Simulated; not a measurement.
# Simulated STM of Nb(310)

Wanted: filled- and empty-state images of Nb(310).

Calculated with an electronic-structure code; plane-wave DFT, PBEsol, built-in PAW, in the first sound run; inputs show where later runs differ.

## 1. Starting point

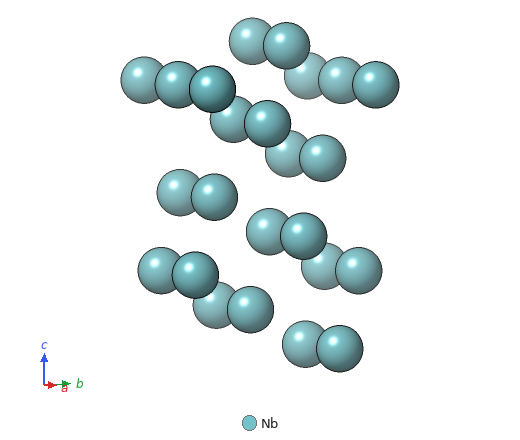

The cell as given, from the side, with the c axis up (niobium teal). 2×1×1 cells are drawn. Some periodic images of atoms are drawn too.

The cell holds 9 atoms: 9 Nb. Cell: a = 3.300 Å, b = 5.472 Å, c = 25.348 Å, α = 90.0°, β = 90.0°, γ = 107.5°. Vacuum lies along c.

## 2. Relaxation

The structure is relaxed first, because levels and dipoles at a surface follow the positions of the outer atoms.

input.yaml reads:

```yaml
crystal:
  lattice:
    - [3.3, 0.0, 0.0]
    - [-1.65, 5.21775814, 0.0]
    - [0.0, 0.0, 25.3484130228]
  atoms:
    - { symbol: Nb, position: [0.9, 0.8, 0.3353267123] }
    - { symbol: Nb, position: [0.2, 0.4, 0.3764950342] }
    - { symbol: Nb, position: [0.5, 0.0, 0.4176633561] }
    - { symbol: Nb, position: [0.8, 0.6, 0.4588316781] }
    - { symbol: Nb, position: [0.1, 0.2, 0.5] }
    - { symbol: Nb, position: [0.4, 0.8, 0.5411683219] }
    - { symbol: Nb, position: [0.7, 0.4, 0.5823366439] }
    - { symbol: Nb, position: [0.0, 0.0, 0.6235049658] }
    - { symbol: Nb, position: [0.3, 0.6, 0.6646732877] }
kpoints:
  mp_grid: { grid: [9, 6, 1] }
hamiltonian:
  xc: pbesol
scf:
  occupations: { method: fermi_dirac, width: 0.1 }
  convergence: { dr2_threshold: 1.0e-08 }
efield:
  axis: 3
  dipole_correction: true
  ramp_position: 0.97
  ramp_width: 0.06
relax:
  f_tol: 0.015
  max_steps: 90
  constraints: [{ sites: [0, 1, 2] }]
output:
  write_potential: true
  write_density: true
  volumetric_format: npy
```

Launch:

```
$ dft run input.yaml --threads 4 --pin off --max-ram 6144MiB --backend cpu --events-out ev --progress --plain --runs-dir out
```

Numbers of over 12 decimals in the logs are rounded to 6 here.

Output:

```text
Warning: crystal.symmetry: narrowed to the stabiliser of the k-point mesh — unitary ops 2 → 1; excluded 1 operation that carries a point of the 9×6×1 mesh (shift [0, 0, 0]) off the mesh (the run samples exactly the mesh kpoints.mp_grid names, as under crystal.symmetry.detect: false, and its converged state has the mesh's symmetry, not the crystal's; ε∞, the Born charges and the force constants of a linear response (`dielectric:` by the response, `phonons.method: dfpt`) are averaged over those of the crystal's operations that the state keeps within a tolerance, where `mesh_tensors`, `unaveraged_element` or `gamma_mean_max_change_ev_ang2` stands beside them; [rest of the remark cut]
Engine: dft, x86_64-unknown-linux-gnu
Pseudopotentials: kind: paw
Pseudopotential: Nb, paw, valence charge 13, recommended cutoff 420 eV (normal), Nb.paw
Functional definition: PBEsol
  exchange = pbesol_x
  correlation = pbesol_c
Crystal: 9 atoms, lattice volume = 436.464 Å³
Basis set: ecut = 420 eV, 8569 PW (Γ), exchange–correlation on 48×80×360 points (8 copies of the dense FFT grid, shifted against one another)
Bands: 71, of which v1, the nominal top of the filled ones, is band 59 counted from 1 (58 counted from 0)
Symmetry: 1 space group operations
k-points: 28 of 54 (time reversal used)
Non-local potential: Nb, projectors of the file, l = 0: 3, l = 1: 2, l = 2: 2, l = 3: 1
PAW form: soft (Blöchl's): semilocal exchange-correlation on the pseudo side does not see the compensation charge
PAW frozen core: Nb, regenerated for the run's functional, and the local potential with it (the file was generated under x = pbe(κ = 0.804, μ = 0.219515), c = pbe(β = 0.066725))
PAW one-centre angular grid: Nb, 590 points (default); XC on 64 Gauss nodes
Initial density: superposition of atomic densities (neutral atoms: chi_scale 0, normalization atom), corrected by the library's trained network
Initial wavefunctions: pseudopotential atomic-orbital guess
Functional: x = pbesol(κ = 0.804, μ = 0.123457), c = pbesol(β = 0.046)
SCF iter   1: F=—  HF=-40453.257428 eV  |F-HF|=—  |Δ(HF+E_count)|=         —  Δρ=9.79e-3  dr2=7.35e0  ethr=1.77e-3  p=0.000 e·Å  D=6.57e-14 V/Å  ΔV_dip=-0.00 eV  dr2_dipole=5.98e-8  V_vac-E_F(+/−)=4.10/4.10 eV  ⟨swp⟩=10.0  Hψ=9514  notcnv=0
efield: sawtooth ramp at fractional position 0.9700 (set: `efield.ramp_position`, or a place that a band, a saddle search or an elastic batch's reference lends), width 0.0600; the density the first Hamiltonian is built on has a dipole p = 0.000 e·Å; the dipole correction subtracts the counter field D = 6.57e-14 V/Å, which shifts the + side's vacuum level by -0.00 eV against the − side's; the planar-averaged density in the ramp window peaks in size at 2.5e-5 e/Å³
preconditioner: auto → LDOS  [metal: Δε(μ)=0.010 eV  Ē_g=3.092 eV  σ=0.100 eV  W_gap=0.02  n_scr=74 (ndim 8)  ℏωp=11.9 eV  f_vac=0.538  D(μ)=11.84/eV (n_scr^D=74)  β→1.0]
SCF iter   2: F=—  HF=-40453.056769 eV  |F-HF|=—  |Δ(HF+E_count)|=   2.01e-1  Δρ=3.73e-3  dr2=4.25e-1  ethr=1.77e-3  p=-0.000 e·Å  D=-3.09e-6 V/Å  ΔV_dip=0.00 eV  dr2_dipole=3.99e-7  V_vac-E_F(+/−)=3.60/3.60 eV  ⟨swp⟩=2.9  Hψ=2596  notcnv=0
SCF iter   3: F=—  HF=-40453.040668 eV  |F-HF|=—  |Δ(HF+E_count)|=   1.61e-2  Δρ=9.06e-4  dr2=2.75e-2  ethr=3.63e-4  p=-0.000 e·Å  D=-3.94e-6 V/Å  ΔV_dip=0.00 eV  dr2_dipole=4.78e-7  V_vac-E_F(+/−)=3.70/3.70 eV  ⟨swp⟩=2.0  Hψ=2248  notcnv=0
SCF iter   4: F=—  HF=-40453.040654 eV  |F-HF|=—  |Δ(HF+E_count)|=   1.36e-5  Δρ=1.98e-4  dr2=4.77e-4  ethr=2.35e-5  p=-0.000 e·Å  D=-7.26e-6 V/Å  ΔV_dip=0.00 eV  dr2_dipole=2.04e-9  V_vac-E_F(+/−)=3.67/3.67 eV  ⟨swp⟩=1.9  Hψ=2249  notcnv=0
SCF iter   5: F=—  HF=-40453.040700 eV  |F-HF|=—  |Δ(HF+E_count)|=   4.61e-5  Δρ=7.07e-5  dr2=7.61e-5  ethr=4.08e-7  p=-0.000 e·Å  D=-1.20e-6 V/Å  ΔV_dip=0.00 eV  dr2_dipole=9.12e-10  V_vac-E_F(+/−)=3.66/3.66 eV  ⟨swp⟩=3.3  Hψ=3635  notcnv=0
SCF iter   6: F=—  HF=-40453.040715 eV  |F-HF|=—  |Δ(HF+E_count)|=   1.51e-5  Δρ=2.38e-5  dr2=7.83e-6  ethr=6.50e-8  p=-0.000 e·Å  D=-1.57e-6 V/Å  ΔV_dip=0.00 eV  dr2_dipole=1.88e-10  V_vac-E_F(+/−)=3.66/3.66 eV  ⟨swp⟩=2.2  Hψ=2881  notcnv=0
SCF iter   7: F=—  HF=-40453.040646 eV  |F-HF|=—  |Δ(HF+E_count)|=   6.92e-5  Δρ=5.91e-6  dr2=2.91e-7  ethr=6.69e-9  p=-0.000 e·Å  D=-1.18e-7 V/Å  ΔV_dip=0.00 eV  dr2_dipole=2.10e-15  V_vac-E_F(+/−)=3.66/3.66 eV  ⟨swp⟩=2.0  Hψ=2714  notcnv=0
SCF iter   8: F=—  HF=-40453.040646 eV  |F-HF|=—  |Δ(HF+E_count)|=   4.03e-7  Δρ=2.19e-6  dr2=5.35e-8  ethr=2.49e-10  p=-0.000 e·Å  D=-3.37e-7 V/Å  ΔV_dip=0.00 eV  dr2_dipole=3.19e-11  V_vac-E_F(+/−)=3.66/3.66 eV  ⟨swp⟩=2.9  Hψ=3815  notcnv=0
SCF iter   9: F=-40453.040647 eV  HF=-40453.040647 eV  |F-HF|=1.60e-9  |Δ(HF+E_count)|=   3.34e-8  Δρ=7.40e-7  dr2=5.76e-9  ethr=8.55e-12  p=0.000 e·Å  D=8.66e-8 V/Å  ΔV_dip=-0.00 eV  dr2_dipole=1.68e-12  V_vac-E_F(+/−)=3.66/3.66 eV  ⟨swp⟩=10.4  Hψ=14271  notcnv=0
SCF 1 converged in 9 iterations: F = -40453.040647 eV  dr2 = 5.76e-9
  greatest PAW one-centre occupation: 0.998 electrons in one spin orbital (limit 2), on the Nb atom at site 5 (counted from 0), in its partial waves of l = 0
relax step   1: F+E_penalty+E_count = -40453.04064653 eV  Δ(F+E_penalty+E_count) = +0.000e0 eV  max|allowed force component| = 1.924e0 eV/Å  Δτ_max = 0.0000 Å  (9 SCF iters, accepted)
Initial density: handed on by an earlier stage of this run
Initial wavefunctions: those handed on with the density
iter 1 solved again at ethr=1.49e-3 eV; its pass at ethr=3.10e-3 eV (dr2=1.74e0 eV) is discarded
SCF iter   1: F=—  HF=-40453.477572 eV  |F-HF|=—  |Δ(HF+E_count)|=         —  Δρ=9.70e-3  dr2=2.16e0  ethr=1.49e-3  p=0.000 e·Å  D=3.11e-9 V/Å  ΔV_dip=-0.00 eV  dr2_dipole=3.32e-1  V_vac-E_F(+/−)=3.67/3.67 eV  ⟨swp⟩=1.2  Hψ=6401  notcnv=0
efield: sawtooth ramp at fractional position 0.9700 (set: `efield.ramp_position`, or a place that a band, a saddle search or an elastic batch's reference lends), width 0.0600; the density the first Hamiltonian is built on has a dipole p = 0.000 e·Å; the dipole correction subtracts the counter field D = 3.11e-9 V/Å, which shifts the + side's vacuum level by -0.00 eV against the − side's; the planar-averaged density in the ramp window peaks in size at 7.1e-7 e/Å³
preconditioner: auto → LDOS  [metal: Δε(μ)=0.016 eV  Ē_g=3.075 eV  σ=0.100 eV  W_gap=0.04  n_scr=74 (ndim 8)  ℏωp=11.9 eV  f_vac=0.545  D(μ)=12.60/eV (n_scr^D=84)  β→1.0]
[...]
SCF iter   9: F=—  HF=-40453.411863 eV  |F-HF|=—  |Δ(HF+E_count)|=   2.31e-8  Δρ=2.34e-6  dr2=7.81e-8  ethr=9.94e-10  p=-0.012 e·Å  D=-5.16e-3 V/Å  ΔV_dip=0.13 eV  dr2_dipole=9.79e-10  V_vac-E_F(+/−)=3.79/3.66 eV  ⟨swp⟩=2.2  Hψ=3012  notcnv=0
SCF iter  10: F=-40453.411863 eV  HF=-40453.411863 eV  |F-HF|=7.59e-9  |Δ(HF+E_count)|=   7.91e-8  Δρ=8.06e-7  dr2=6.07e-9  ethr=8.55e-12  p=-0.013 e·Å  D=-5.18e-3 V/Å  ΔV_dip=0.13 eV  dr2_dipole=4.49e-12  V_vac-E_F(+/−)=3.79/3.66 eV  ⟨swp⟩=10.3  Hψ=14577  notcnv=0
SCF 3 converged in 10 iterations: F = -40453.411863 eV  dr2 = 6.07e-9
relax step   3: F+E_penalty+E_count = -40453.41186296 eV  Δ(F+E_penalty+E_count) = -5.954e-2 eV  max|allowed force component| = 1.559e-1 eV/Å  Δτ_max = 0.1944 Å  (10 SCF iters, accepted)
[...]
relax step   4: F+E_penalty+E_count = -40453.41703486 eV  Δ(F+E_penalty+E_count) = -5.172e-3 eV  max|allowed force component| = 4.563e-2 eV/Å  Δτ_max = 0.0405 Å  (9 SCF iters, accepted)
[...]
relax step   5: F+E_penalty+E_count = -40453.41911254 eV  Δ(F+E_penalty+E_count) = -2.078e-3 eV  max|allowed force component| = 4.037e-2 eV/Å  Δτ_max = 0.0696 Å  (9 SCF iters, accepted)
[...]
relax step   6: F+E_penalty+E_count = -40453.41951825 eV  Δ(F+E_penalty+E_count) = -4.057e-4 eV  max|allowed force component| = 2.692e-2 eV/Å  Δτ_max = 0.0304 Å  (8 SCF iters, accepted)
SCF iter   1: F=—  HF=-40453.420234 eV  |F-HF|=—  |Δ(HF+E_count)|=         —  Δρ=7.91e-4  dr2=3.04e-3  ethr=3.01e-5  p=-0.013 e·Å  D=-5.45e-3 V/Å  ΔV_dip=0.14 eV  dr2_dipole=4.77e-6  V_vac-E_F(+/−)=3.80/3.66 eV  ⟨swp⟩=2.0  Hψ=3497  notcnv=0
efield: sawtooth ramp at fractional position 0.9700 (set: `efield.ramp_position`, or a place that a band, a saddle search or an elastic batch's reference lends), width 0.0600; the density the first Hamiltonian is built on has a dipole p = -0.013 e·Å; the dipole correction subtracts the counter field D = -5.45e-3 V/Å, which shifts the + side's vacuum level by +0.14 eV against the − side's; the planar-averaged density in the ramp window peaks in size at 4.1e-7 e/Å³
preconditioner: auto → LDOS  [metal: Δε(μ)=0.007 eV  Ē_g=3.128 eV  σ=0.100 eV  W_gap=0.02  n_scr=74 (ndim 8)  ℏωp=11.9 eV  f_vac=0.551  D(μ)=12.33/eV (n_scr^D=84)  β→1.0]
SCF iter   2: F=—  HF=-40453.419723 eV  |F-HF|=—  |Δ(HF+E_count)|=   5.11e-4  Δρ=2.77e-4  dr2=5.49e-4  ethr=2.60e-6  p=-0.013 e·Å  D=-5.52e-3 V/Å  ΔV_dip=0.14 eV  dr2_dipole=8.84e-7  V_vac-E_F(+/−)=3.80/3.66 eV  ⟨swp⟩=2.0  Hψ=3654  notcnv=0
SCF iter   3: F=—  HF=-40453.419650 eV  |F-HF|=—  |Δ(HF+E_count)|=   7.28e-5  Δρ=9.36e-5  dr2=8.28e-5  ethr=4.69e-7  p=-0.013 e·Å  D=-5.49e-3 V/Å  ΔV_dip=0.14 eV  dr2_dipole=1.96e-7  V_vac-E_F(+/−)=3.80/3.66 eV  ⟨swp⟩=3.0  Hψ=3605  notcnv=0
SCF iter   4: F=—  HF=-40453.419634 eV  |F-HF|=—  |Δ(HF+E_count)|=   1.56e-5  Δρ=2.39e-5  dr2=3.27e-6  ethr=7.08e-8  p=-0.013 e·Å  D=-5.50e-3 V/Å  ΔV_dip=0.14 eV  dr2_dipole=1.76e-8  V_vac-E_F(+/−)=3.80/3.66 eV  ⟨swp⟩=2.8  Hψ=3437  notcnv=0
SCF iter   5: F=—  HF=-40453.419561 eV  |F-HF|=—  |Δ(HF+E_count)|=   7.32e-5  Δρ=6.65e-6  dr2=3.40e-7  ethr=2.80e-9  p=-0.013 e·Å  D=-5.50e-3 V/Å  ΔV_dip=0.14 eV  dr2_dipole=5.92e-9  V_vac-E_F(+/−)=3.80/3.66 eV  ⟨swp⟩=2.2  Hψ=3411  notcnv=0
SCF iter   6: F=—  HF=-40453.419561 eV  |F-HF|=—  |Δ(HF+E_count)|=   2.76e-7  Δρ=1.89e-6  dr2=3.08e-8  ethr=2.91e-10  p=-0.013 e·Å  D=-5.50e-3 V/Å  ΔV_dip=0.14 eV  dr2_dipole=4.26e-10  V_vac-E_F(+/−)=3.80/3.66 eV  ⟨swp⟩=2.5  Hψ=3346  notcnv=0
SCF iter   7: F=-40453.419561 eV  HF=-40453.419561 eV  |F-HF|=6.55e-10  |Δ(HF+E_count)|=   3.31e-8  Δρ=7.53e-7  dr2=7.60e-9  ethr=8.55e-12  p=-0.013 e·Å  D=-5.50e-3 V/Å  ΔV_dip=0.14 eV  dr2_dipole=1.08e-9  V_vac-E_F(+/−)=3.80/3.66 eV  ⟨swp⟩=10.1  Hψ=14216  notcnv=0
SCF 7 converged in 7 iterations: F = -40453.419561 eV  dr2 = 7.60e-9
relax step   7: F+E_penalty+E_count = -40453.41956144 eV  Δ(F+E_penalty+E_count) = -4.319e-5 eV  max|allowed force component| = 1.316e-2 eV/Å  Δτ_max = 0.0129 Å  (7 SCF iters, accepted)
NSCF: frozen V_eff on 28 k-points
the band table was solved once a step of the walk had ended and its energy, with any forces and stress, was formed, with the checks that follow a solve (9236 applications of the Hamiltonian). They found nothing against the state; the energy, forces and stress were not computed again (output.eigenvalues in the input reference)
WARN: The output density's exchange-correlation potential varies sharply where the density is thin. Do not read a vacuum level from v_tot or v_xc, or from such a field of the output density. On a cell that repeats whose density bears no net charge and no dipole along the vacuum's axis use v_es (v_loc + v_h of the components); under efield.dipole_correction with no amplitude use v_es + v_field, which holds any externa [...]
SCF converged after 7 iterations
Free energy (F): -40453.419561 eV
Harris-Foulkes:  -40453.419561 eV  (|F-HF|=6.55e-10)
Internal energy: -40453.019909 eV  (E = F + TS)
E sigma→0 (E₀):  -40453.219735 eV
Entropy (-TS):   -0.399653 eV (-44.406 meV/atom)
Fermi energy:    4.365840 eV
Dipole field:    D = -0.005474 V/Å  (p = -0.013203 e·Å, saw-weighted, corrected)
Work function:   Φ+ = 3.7959 eV   Φ− = 3.6571 eV
Levels:          The Fermi level and band energies are counted from a zero that moves with the ramp; work functions are not
--- Per-component energies (eV) ---
  E_band       = -2190.824717
  E_kinetic    = 3547.441792
  E_local      = -130814.836937  (includes V_loc(G=0)·N_el)
  E_nonlocal   = 1100.854841
  E_hartree    = 63430.403020
  E_xc         = -1562.964133
  E_vxc        = -1902.776942  (∫ρ·V_xc dr)
  E_paw        = -27161.528007  (= ΣΔE_a)
  E_vpaw       = -982.244826  (= ΣTr[D̂ρ^β])
  E_aug_tail   = 0.000054  (compensation charges beyond the density's cutoff)
  E_efield     = 0.000036  (sawtooth field / dipole correction)
  E_vefield    = -0.059557  (∫n·V_field dr)
  E_ewald      = 51005.911045
  E_core_change = 1.698380  (= ΣΔE_core)
  E_smearing   = -0.399653  (= −TS)
  E_closure    = 0.000000  (closes the sum)
  Σ components = -40453.419561   (vs F -40453.419561, Δ=0.00e0)
--- Forces (eV/Å), atoms counted from 1 ---
  atom   1  Nb    -0.00145897    -0.15499194     1.73331091
  atom   2  Nb    -0.00116708     0.53854768    -0.51975655
  atom   3  Nb     0.00235907    -0.37596422    -1.22054480
  atom   4  Nb     0.00029899    -0.00409600     0.00272388
  atom   5  Nb    -0.00003216    -0.00115838     0.00732876
  atom   6  Nb     0.00005169     0.01090426    -0.00936363
  atom   7  Nb    -0.00021488    -0.01010641     0.01316455
  atom   8  Nb     0.00023271     0.00847316    -0.00056911
  atom   9  Nb    -0.00006926    -0.01157996    -0.00634100
  max |Σ_I F_I| component: 4.70e-5 eV/Å
--- Band table (eV; the first three rows and the last of 28) ---
  k-point 0: bands = [... 55 lower, 4.2905, 4.2950, 4.3849, 4.5828, 4.6726, 4.7198, 5.0790, 5.0847, ... 8 higher]
  k-point 1: bands = [... 55 lower, 4.3387, 4.4228, 4.5059, 4.6138, 4.6766, 4.9131, 5.0851, 5.1762, ... 8 higher]
  k-point 2: bands = [... 55 lower, 4.2044, 4.2327, 4.3549, 4.4615, 4.6083, 4.9510, 5.1105, 5.3140, ... 8 higher]
  k-point 27: bands = [... 55 lower, 3.9417, 4.2423, 4.2881, 4.4330, 4.5657, 4.9897, 5.1530, 5.4175, ... 8 higher]
--- Relaxed structure (7 steps of the walk, 7 accepted, 0 SCFs on fresh bases) ---
  F+E_penalty+E_count = -40453.41956144 eV   max|allowed force component| = 1.316e-2 eV/Å
  atoms:
    - { symbol: Nb, position: [0.900000, 0.8, 0.3353267123] }
    - { symbol: Nb, position: [0.2, 0.4, 0.376495] }
    - { symbol: Nb, position: [0.5, 0.0, 0.4176633561] }
    - { symbol: Nb, position: [0.801799, 0.603518, 0.454789] }
    - { symbol: Nb, position: [0.101643, 0.202886, 0.496865] }
    - { symbol: Nb, position: [0.397543, 0.794292, 0.538622] }
    - { symbol: Nb, position: [0.697031, 0.393160, 0.578535] }
    - { symbol: Nb, position: [-0.011143, -0.023834, 0.618893] }
    - { symbol: Nb, position: [0.293152, 0.584629, 0.649752] }
```

Run time: 2.2 min. Hardware: 4 threads of Intel Xeon Platinum 8259CL at 2.50GHz (Skylake/Cascade Lake), shared host; peak memory 1.4 GiB.

The steps of the relaxation:

| step | energy less that of the first step (eV) | largest force component (eV/Å) |
| --- | --- | --- |
| 1 | 0.0000 | 1.9242 |
| 2 | -0.3117 | 0.3332 |
| 3 | -0.3712 | 0.1559 |
| 4 | -0.3764 | 0.0456 |
| 5 | -0.3785 | 0.0404 |
| 6 | -0.3789 | 0.0269 |
| 7 | -0.3789 | 0.0132 |

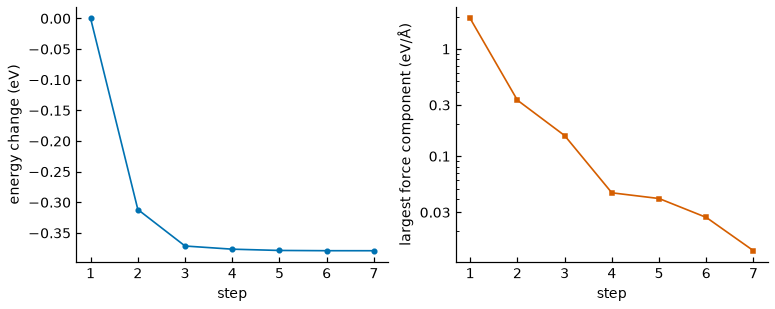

Energy and largest force along the relaxation.

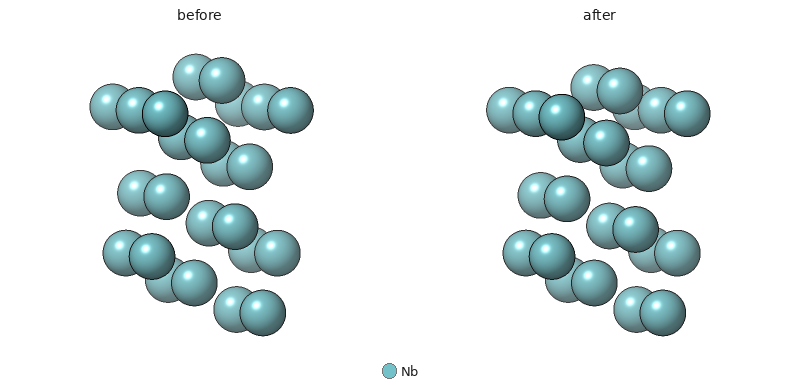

The structure before and after the relaxation, drawn at the same scale.

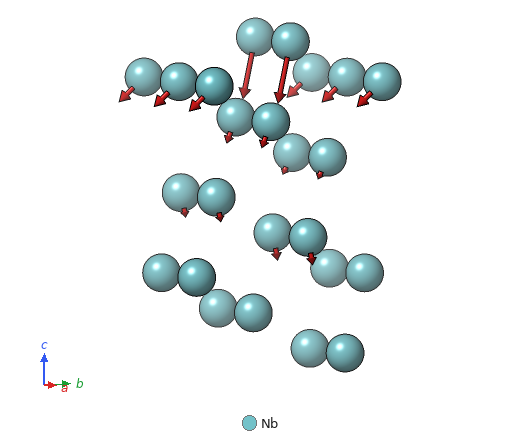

Displacements in the relaxation, exaggerated; the longest in the cell stands for 0.39 Å. 2×1×1 cells are drawn. Some periodic images of atoms are drawn too.

The atoms that moved most (Å):

| atom | dx | dy | dz | length |
| --- | --- | --- | --- | --- |
| Nb9 | 0.003 | -0.080 | -0.378 | 0.387 |
| Nb8 | 0.003 | -0.124 | -0.117 | 0.171 |
| Nb4 | 0.000 | 0.018 | -0.102 | 0.104 |
| Nb7 | 0.001 | -0.036 | -0.096 | 0.103 |
| Nb5 | 0.001 | 0.015 | -0.079 | 0.081 |
| Nb6 | 0.001 | -0.030 | -0.065 | 0.071 |

Numbers from this step:

- energy at zero smearing: -40453.2197 eV
- work function, upper face: 3.796 eV
- work function, lower face: 3.657 eV
- dipole along the normal: -0.01320 e·Å
- step between the vacuum levels: 0.1387 eV

The relaxation took 7 steps and lowered the energy by 0.38 eV; the largest force on the free atoms ends at 0.013 eV/Å.

The work function of the upper face is 3.80 eV.

[end of part 1 of 3]

[Logs are printed without paths, hosts, clocks, repeated set-up lines and the standing remarks that a program may print on its own settings, such as how far it seeks lower states.]

[Hosts, paths, dates, database ids (printed as entryN), source tags and the programs' standing remarks are cut or masked in the printed files.]
